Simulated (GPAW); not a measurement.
# N K ELNES/XANES of wurtzite (AlN)₁₋ₓ(ScN)ₓ at x = 0 from DFT

Aim: the N K edge in wurtzite (AlN)₁₋ₓ(ScN)ₓ at x = 0, one member of a composition series.

Main program and level: GPAW 26.7.0; X-ray absorption from dipole matrix elements to empty bands, plane-wave PAW PBE.

**1. Set-up**

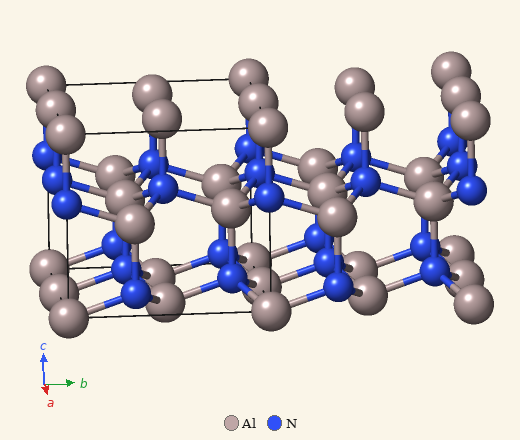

Start, viewed slightly off an axis; aluminium light grey, nitrogen blue. 1×2×1 cells are drawn. Some periodic images of atoms are drawn too.

As a file:

```xyz
16
Lattice="6.2240 0.0000 0.0000 0.0000 5.3901 0.0000 0.0000 0.0000 4.9820" Properties=species:S:1:pos:R:3 pbc="T T T"
Al    0.0000    0.0000    0.0000
N     0.0000    1.7967    0.5975
Al    0.0000    1.7967    2.4910
N     0.0000    0.0000    3.0885
Al    1.5560    2.6951    0.0000
N     1.5560    4.4918    0.5975
Al    1.5560    4.4918    2.4910
N     1.5560    2.6951    3.0885
Al    3.1120    0.0000    0.0000
N     3.1120    1.7967    0.5975
Al    3.1120    1.7967    2.4910
N     3.1120    0.0000    3.0885
Al    4.6680    2.6951    0.0000
N     4.6680    4.4918    0.5975
Al    4.6680    4.4918    2.4910
N     4.6680    2.6951    3.0885
```

**2. Relaxation**

The cell was built by hand, so its atoms are relaxed first: near-edge features follow bond lengths closely.

relax.py reads:

```python
import numpy as np
from ase import Atoms
from ase.parallel import parprint, paropen
from gpaw import GPAW, PW, FermiDirac, Mixer, MixerDif, setup_paths
from ase.optimize import BFGS

atoms = Atoms('AlNAlNAlNAlNAlNAlNAlNAlN',
    cell=[[6.224, 0, 0],
     [0, 5.390142, 0],
     [0, 0, 4.982]],
    scaled_positions=[[0, 0, 0],
     [0, 0.333333, 0.119938],
     [0, 0.333333, 0.5],
     [0, 0, 0.619938],
     [0.25, 0.5, 0],
     [0.25, 0.833333, 0.119938],
     [0.25, 0.833333, 0.5],
     [0.25, 0.5, 0.619938],
     [0.5, 0, 0],
     [0.5, 0.333333, 0.119938],
     [0.5, 0.333333, 0.5],
     [0.5, 0, 0.619938],
     [0.75, 0.5, 0],
     [0.75, 0.833333, 0.119938],
     [0.75, 0.833333, 0.5],
     [0.75, 0.5, 0.619938]],
    pbc=True)
atoms.calc = GPAW(legacy_gpaw=True, mode=PW(500, force_complex_dtype=True), xc='PBE', setups={},
    kpts={'size': (3, 3, 4), 'gamma': True}, occupations=FermiDirac(0.08),
    charge=0, mixer=Mixer(0.1, 5, 50), maxiter=150,
    convergence={'density': 0.0001, 'eigenstates': 1e-6}, txt='relax.txt')
steps = []
opt = BFGS(atoms, logfile='-')
opt.attach(lambda: steps.append([atoms.get_potential_energy(), float(np.linalg.norm(atoms.get_forces(), axis=1).max())]))
done = opt.run(fmax=0.05, steps=30)
out = dict(done=bool(done), steps=steps, frac=atoms.get_scaled_positions().tolist())
import json
with paropen('out.json', 'w') as f:
    json.dump(out, f)
```

The run is started by

```console
> OMP_NUM_THREADS=1 mpirun -n 4 gpaw python relax.py
```

Numbers of over 12 decimals in the logs are rounded to 6 here.

The log of the run:

```text
Input parameters:
  convergence: {density: 0.0001,
                eigenstates: 1e-06}
  kpts: {gamma: True,
         size: (3, 3, 4)}
  maxiter: 150
  mixer: {backend: pulay,
          beta: 0.1,
          method: separate,
          nmaxold: 5,
          weight: 50}
  mode: {ecut: 500.0,
         force_complex_dtype: True,
         name: pw}
  occupations: {fixmagmom: False,
                name: fermi-dirac,
[...]
Fermi level: 8.08060

Gap: 4.110 eV
Transition (v -> c):
  (s=0, k=0, n=31, [0.00, 0.00, 0.00]) -> (s=0, k=0, n=32, [0.00, 0.00, 0.00])
No difference between direct/indirect transitions

Forces in eV/Ang:
[...]
14 Al   -0.00082    0.00057   -0.00488
 15 N    -0.00052   -0.00002    0.01813
Step     Time          Energy          fmax
BFGS:    0 01:58:06     -114.066634        0.137077
BFGS:    1 01:58:08     -114.069504        0.086536
BFGS:    2 01:58:12     -114.071251        0.018147
[key lines of the parts left out:]
Converged after 6 iterations.
Dipole moment: (-0.000000, 4.391381, -6.848752) |e|*Ang
Free energy:   -114.071251
```

Wall time 16 s (4 MPI ranks of AMD EPYC 9B45 (Zen 5), shared host); peak memory 0.27 GiB.

In 2 steps the energy fell by 5 meV (energies extrapolated to zero smearing) and the largest force to 0.018 eV/Å. Atom 2 (N; the text counts from 1, the script from 0) is among those that moved most, by 0.01 Å.

**3. Ground state of the crystal**

A plain self-consistent run shows whether there is a gap, which decides the set-up of the core-hole run.

scf.py reads:

```python
import numpy as np
from ase import Atoms
from ase.parallel import parprint, paropen
from gpaw import GPAW, PW, FermiDirac, Mixer, MixerDif, setup_paths
from gpaw.test import gen
setup_paths.insert(0, '.')
gen('N', name='nch1s', xcname='PBE', corehole=(1, 0, 0), write_xml=True)
from gpaw.mpi import world
world.barrier()

atoms = Atoms('AlNAlNAlNAlNAlNAlNAlNAlN',
    cell=[[6.224, 0, 0],
     [0, 5.390142, 0],
     [0, 0, 4.982]],
    scaled_positions=[[0, 0.9999669, 0.0009737],
     [0, 0.3331664, 0.1188775],
     [0, 0.3333383, 0.5009372],
     [0, 0.0000292, 0.6189926],
     [0.2499996, 0.4999702, 0.0009706],
     [0.2500186, 0.833165, 0.1188783],
     [0.2499996, 0.8333349, 0.500934],
     [0.2500187, 0.5000305, 0.6189935],
     [0.5, 0.9999765, 0.0009677],
     [0.5, 0.3331636, 0.1188783],
     [0.5, 0.3333287, 0.5009312],
     [0.5, 0.0000323, 0.6189929],
     [0.7500004, 0.4999702, 0.0009706],
     [0.7499814, 0.833165, 0.1188783],
     [0.7500004, 0.8333349, 0.500934],
     [0.7499813, 0.5000305, 0.6189935]],
    pbc=True)
atoms.calc = calc = GPAW(legacy_gpaw=True, mode=PW(500, force_complex_dtype=True), xc='PBE', setups={1: 'nch1s'},
    kpts={'size': (4, 5, 5), 'gamma': True}, occupations=FermiDirac(0.05),
    charge=0, mixer=Mixer(0.1, 5, 50), maxiter=150,
    convergence={'density': 0.0001, 'eigenstates': 1e-6}, txt='scf.txt')
energy = atoms.get_potential_energy() + calc.get_reference_energy()
ef = calc.get_fermi_level()
out = dict(energy=energy, fermi=ef, forces=atoms.get_forces().tolist())
parprint(f'all-electron energy {energy:.4f} eV, Fermi level {ef:.4f} eV')
ev = np.array([[calc.get_eigenvalues(k, s) for k in range(len(calc.get_ibz_k_points()))] for s in range(calc.get_number_of_spins())])
out['homo'], out['lumo'], out['counts'] = ev[ev < ef].max(), ev[ev > ef].min(), sorted(set((ev < ef).sum((0, 2)).tolist()))
out['filled'] = (ev[:, 0] < ef).sum(1).tolist()
import json
with paropen('out.json', 'w') as f:
    json.dump(out, f)
```

The run is started by

```console
> OMP_NUM_THREADS=1 mpirun -n 4 gpaw python scf.py
```

The log of the run:

```text
Input parameters:
  convergence: {density: 0.0001,
                eigenstates: 1e-06}
  kpts: {gamma: True,
         size: (4, 5, 5)}
  maxiter: 150
  mixer: {backend: pulay,
          beta: 0.1,
          method: separate,
          nmaxold: 5,
          weight: 50}
  mode: {ecut: 500.0,
         force_complex_dtype: True,
         name: pw}
  occupations: {fixmagmom: False,
                name: fermi-dirac,
                width: 0.05}
  setups: {1: nch1s}
  xc: PBE

Initialize ...

[... PAW data sets ...]

Reference energy: -64681.158246  # eV

Spin-paired calculation

[... convergence settings ...]
Symmetries present (total): 2
  [... symmetry matrices ...]

100 k-points: 4 x 5 x 5 Monkhorst-Pack grid + [1/8,0.000000,0.000000]
39 k-points in the irreducible part of the Brillouin zone
       k-points in crystal coordinates                weights
   0:     0.00000000    0.00000000    0.00000000          1/100
   1:     0.00000000    0.00000000    0.20000000          2/100
   2:     0.00000000    0.00000000    0.40000000          2/100
   3:     0.00000000    0.20000000   -0.40000000          2/100
   4:     0.00000000    0.20000000   -0.20000000          2/100
   5:     0.00000000    0.20000000    0.00000000          2/100
   6:     0.00000000    0.20000000    0.20000000          2/100
   7:     0.00000000    0.20000000    0.40000000          2/100
   8:     0.00000000    0.40000000   -0.40000000          2/100
   9:     0.00000000    0.40000000   -0.20000000          2/100
          ...
  38:     0.50000000    0.40000000    0.40000000          2/100

Wave functions: Plane wave expansion
  Cutoff energy: 500.000 eV
  Number of coefficients (min, max): 4220, 4279
  Pulay-stress correction: 0.000000 eV/Ang^3 (de/decut=0.000000)
  Using FFTW library
  Wavefunction extrapolation:
    Improved wavefunction reuse through dual PAW basis

Occupation numbers: Fermi-Dirac:
  width: 0.0500  # eV

Eigensolver
   Davidson(niter=2)

Densities:
  Coarse grid: 35*28*27 grid
  Fine grid: 70*56*54 grid
  Total Charge: 0.000000

Density mixing:
  Method: separate
  Backend: pulay
  Linear mixing parameter: 0.1
  old densities: 5
  Width of damping distribution: 1.1
  Damping of long wavelength oscillations: 50

[... Hamiltonian set-up ...]
Number of atoms: 16
Number of atomic orbitals: 64
Number of bands in calculation: 43
Number of valence electrons: 64
Bands to converge: occupied

... initialized

Initializing position-dependent things.

Density initialized from atomic densities
Creating initial wave functions:
  43 bands from LCAO basis set

Positions:
   0 Al     0.000000    5.389964    0.004851    ( 0.0000,  0.0000,  0.0000)
   1 N      0.000000    1.795814    0.592248    ( 0.0000,  0.0000,  0.0000)
   2 Al     0.000000    1.796741    2.495669    ( 0.0000,  0.0000,  0.0000)
   3 N      0.000000    0.000157    3.083821    ( 0.0000,  0.0000,  0.0000)
   4 Al     1.555998    2.694910    0.004836    ( 0.0000,  0.0000,  0.0000)
   5 N      1.556116    4.490878    0.592252    ( 0.0000,  0.0000,  0.0000)
   6 Al     1.555998    4.491793    2.495653    ( 0.0000,  0.0000,  0.0000)
[...]
13 N      4.667884    4.490878    0.592252    ( 0.0000,  0.0000,  0.0000)
  14 Al     4.668002    4.491793    2.495653    ( 0.0000,  0.0000,  0.0000)
  15 N      4.667884    2.695235    3.083826    ( 0.0000,  0.0000,  0.0000)

Unit cell:
           periodic     x           y           z      points  spacing
  1. axis:    yes    6.224000    0.000000    0.000000    35     0.1778
  2. axis:    yes    0.000000    5.390142    0.000000    28     0.1925
  3. axis:    yes    0.000000    0.000000    4.982000    27     0.1845

  Lengths:   6.224000   5.390142   4.982000
  Angles:   90.000000  90.000000  90.000000

Effective grid spacing dv^(1/3) = 0.1849

iter:   1  -128.591979
iter:   2  -121.583561   -1.06  -0.56
iter:   3  -113.907904   -0.44  -0.67
iter:   4  -114.286356   -1.09  -1.07
iter:   5  -114.093856   -1.89  -1.41
iter:   6  -114.072135   -3.00  -2.17
iter:   7  -114.076464c  -3.60  -2.52
iter:   8  -114.071518c  -3.60  -2.48
iter:   9  -114.071534c  -5.44  -3.67
iter:  10  -114.071591c  -5.18  -3.63
iter:  11  -114.071530c  -5.76  -3.39
iter:  12  -114.071531c  -6.34c -4.02c

Converged after 12 iterations.

Dipole moment: (-0.000000, 4.392296, -6.850110) |e|*Ang

Energy contributions relative to reference atoms: (reference = -64681.158246)

Kinetic:       +111.815881
Potential:      -89.062153
External:        +0.000000
XC:            -136.261138
Entropy (-ST):   -0.000000
Local:           -0.564121
SIC:             +0.000000
--------------------------
Free energy:   -114.071531
Extrapolated:  -114.071531

Showing only first 2 kpts
 Kpt  Band  Eigenvalues  Occupancy
  0    30      5.97018    2.00000
  0    31      6.19822    2.00000
  0    32     10.30828    0.00000
  0    33     11.90321    0.00000

  1    30      5.91055    2.00000
  1    31      5.91143    2.00000
  1    32     10.99902    0.00000
  1    33     11.37359    0.00000

Fermi level: 7.44707

Gap: 4.110 eV
Transition (v -> c):
  (s=0, k=0, n=31, [0.00, 0.00, 0.00]) -> (s=0, k=0, n=32, [0.00, 0.00, 0.00])
No difference between direct/indirect transitions

Forces in eV/Ang:
  0 Al    0.00000   -0.01101   -0.00939
  1 N     0.00000   -0.00686    0.00694
  2 Al    0.00000    0.00139   -0.00515
  3 N     0.00000    0.00005    0.01074
  4 Al    0.00038   -0.01014   -0.00993
  5 N    -0.00006   -0.00719    0.00706
  6 Al    0.00041    0.00049   -0.00568
[...]
13 N     0.00006   -0.00719    0.00706
 14 Al   -0.00041    0.00049   -0.00568
 15 N    -0.00003    0.00034    0.01090
Scalar-relativistic atomic PBE calculation for N (Nitrogen, Z=7)
Core hole in 1s state (1s occupation: 2.0)
300 radial gridpoints.
|------------------------------------------------|
|------------------------------------------------|
[... the atom generator's iteration count ...]

Energy contributions:
-------------------------
Kinetic:      +54.339986
XC:            -6.566540
Potential:   -102.225710
-------------------------
Total:        -54.452265

state      eigenvalue         ekin         rmax
-----------------------------------------------
1s^2.0 :   -14.137683    22.057244        0.148
2s^2.0 :    -0.682897     2.376541        1.013
2p^3.0 :    -0.260504     1.824138        0.974
-----------------------------------------------
(units: Bohr and Hartree)

Generating PAW setup
Kinetic energy of the core from tauc = 44.141722
Cutoffs:
rc(s)=1.140
rc(p)=1.000
rc(d)=1.090
rc(vbar)=1.120
rc(comp)=1.090
rc(nct)=1.140

Kinetic energy of the core states: 44.114489
Charge: 0.0
Core electrons: 2.0
Valence electrons: 5.0
Pseudo-core charge: 0.012446
Shape function alpha=8.417
Pseudo-electron charge 5.019651
state    eigenvalue         norm
--------------------------------
2s(2) :    -0.682897     1.073459
*s    :     0.317103
2p(3) :    -0.260504     0.953429
*p    :     0.739496
*d    :     0.000000
--------------------------------

Diagonalizing with gridspacing h=0.050

state   all-electron     PAW
-------------------------------
2s:      -0.682897    -0.683965
2p:      -0.260504    -0.262602
*d:                    0.047814
*f:                    0.075943
-------------------------------
all-electron energy -64795.2298 eV, Fermi level 7.4471 eV
```

Elapsed: 20 s, on 4 MPI ranks; peak memory 0.3 GiB; 78 s of CPU time.

The mesh shows a gap of 4.11 eV. The excited electron is kept all the same, so that all members of the series, with or without a gap, are treated alike.

**4. Reference energy of the cell**

The photon energy needs a difference of total energies, so the cell and mesh of the coming hole run are first run without a hole.

scf.py: that of step 3 with these lines changed.

```diff
@@ -32,3 +32,3 @@
 atoms.calc = calc = GPAW(legacy_gpaw=True, mode=PW(500, force_complex_dtype=True), xc='PBE', setups={1: 'nch1s'},
-    kpts={'size': (4, 5, 5), 'gamma': True}, occupations=FermiDirac(0.05),
+    kpts={'size': (3, 3, 3), 'gamma': True}, occupations=FermiDirac(0.02),
     charge=0, mixer=Mixer(0.1, 5, 50), maxiter=150,
```

The log of the run:

```text
Input parameters:
  convergence: {density: 0.0001,
                eigenstates: 1e-06}
  kpts: {gamma: True,
         size: (3, 3, 3)}
  maxiter: 150
  mixer: {backend: pulay,
          beta: 0.1,
          method: separate,
          nmaxold: 5,
          weight: 50}
  mode: {ecut: 500.0,
         force_complex_dtype: True,
         name: pw}
  occupations: {fixmagmom: False,
                name: fermi-dirac,
[...]
--------------------------------
2s(2) :    -0.682897     1.073459
*s    :     0.317103
2p(3) :    -0.260504     0.953429
*p    :     0.739496
*d    :     0.000000
--------------------------------

Diagonalizing with gridspacing h=0.050

state   all-electron     PAW
-------------------------------
2s:      -0.682897    -0.683965
2p:      -0.260504    -0.262602
*d:                    0.047814
*f:                    0.075943
-------------------------------
all-electron energy -64795.2219 eV, Fermi level 7.0111 eV
[key lines of the parts left out:]
Converged after 13 iterations.
Dipole moment: (-0.000000, 4.390632, -6.847451) |e|*Ang
Free energy:   -114.063698
Fermi level: 7.01108
```

The job ended after 8 s (4 MPI ranks; peak memory 0.23 GiB).

Reference energy: -64795.222 eV with the cores included.

(Continued in part 2 of 2.)

[Banner, clock and machine lines of the logs are left out without a mark of their own.]

[Logs are printed without paths, hosts, clocks, repeated set-up lines and the standing remarks that a program may print on its own settings, such as how far it seeks lower states.]

[Hosts, paths, dates, database ids (printed as entryN), source tags and the programs' standing remarks are cut or masked in the printed files.]

[Lists of maxima count a maximum above −3 eV only where it reaches 4 % of the highest in the window and stands out from its surroundings by 2 % of it (1.5 % where it reaches 55 %); shoulders and weaker maxima are passed over, and of the rest the first, up to two pre-edge ones and the few strongest are named.]
